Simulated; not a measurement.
AlTlN2 (20 atoms in the cell), run with an electronic-structure code.

```
crystal:
  lattice:
    - [2.38673, 2.385851, 4.8521]
    - [-2.383771, -2.388248, 4.851819]
    - [7.189606, -4.807813, 2.429398]
  atoms:
    - { symbol: "N", position: [0.5273948212, 0.9008665246, 0.6320660028] }
    - { symbol: "N", position: [0.4463295607, 0.3452595462, 0.8007826148] }
    - { symbol: "N", position: [0.9710510229, 0.8550518826, 0.7693140829] }
    - { symbol: "N", position: [0.4070172252, 0.903804852, 0.0044286157] }
    - { symbol: "N", position: [0.7558368696, 0.8501533252, 0.1958388967] }
    - { symbol: "N", position: [0.7051774086, 0.3908193934, 0.3691253912] }
    - { symbol: "N", position: [0.2096149801, 0.9081846575, 0.4030038359] }
    - { symbol: "N", position: [0.0866286429, 0.3413180573, 0.6302914658] }
    - { symbol: "N", position: [0.9054649791, 0.4072251282, 0.9949502367] }
    - { symbol: "N", position: [0.2469435028, 0.3500297583, 0.201892277] }
    - { symbol: Al, position: [0.1962388752, 0.9979162286, 0.6065267107] }
    - { symbol: Al, position: [0.1010657892, 0.4981374256, 0.7986948798] }
    - { symbol: Al, position: [0.5974903596, 0.9987620887, 0.8030424534] }
    - { symbol: Al, position: [0.4029174993, 0.0022890074, 0.2019725248] }
    - { symbol: Al, position: [0.9075975003, 0.5019746328, 0.1890156922] }
    - { symbol: Tl, position: [0.0080198645, 0.0012501578, 0.987929169] }
    - { symbol: Tl, position: [0.2920724914, 0.5013084545, 0.4055407014] }
    - { symbol: Tl, position: [0.8005138314, 0.9947462087, 0.4036578165] }
    - { symbol: Tl, position: [0.6979817394, 0.4978753778, 0.602438712] }
    - { symbol: Tl, position: [0.5011507746, 0.5002328045, 0.0004203912] }
basis:
  ecutwfc: "80 eV"
kpoints:
  mp_grid: { grid: [6, 6, 4] }
hamiltonian:
  xc: pbe
scf:
  occupations: { method: gaussian, width: 0.02 }
  max_iter: 60
output:
  forces: true
  eigenvalues: true
  stress: true
```

Launched with:
```bash
dft run input.yaml --threads 4 --pin off --max-ram 9216MiB --backend cpu --events-out ev --progress --plain --runs-dir out
```

How does the iteration go?

Converged, in 11 iterations. The residual falls at every step. The input holds a fault (a cutoff far too low). The SCF closed all the same, which doesn't make the results meaningful for the real system.

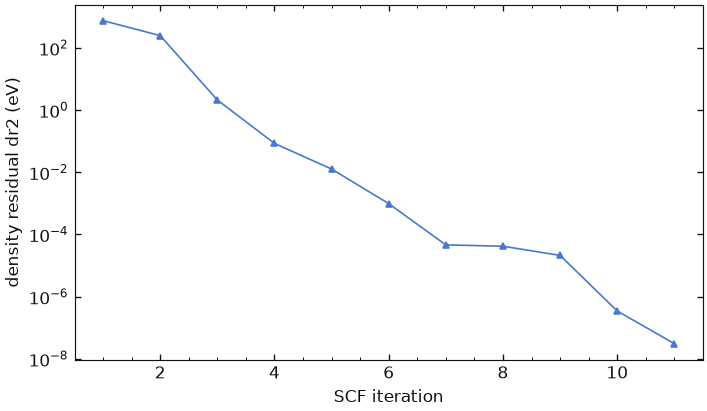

SCF iterations of a calculation: density residual dr2. The starting density is a sum of atomic densities corrected by a trained network.

Run time: the run behind this (20 atoms in its input) needed 2.7 s of wall time on 4 threads of AMD EPYC 9R45 (Zen 5), with a peak memory of 0.52 GiB. The host was shared, and the program was a development build.
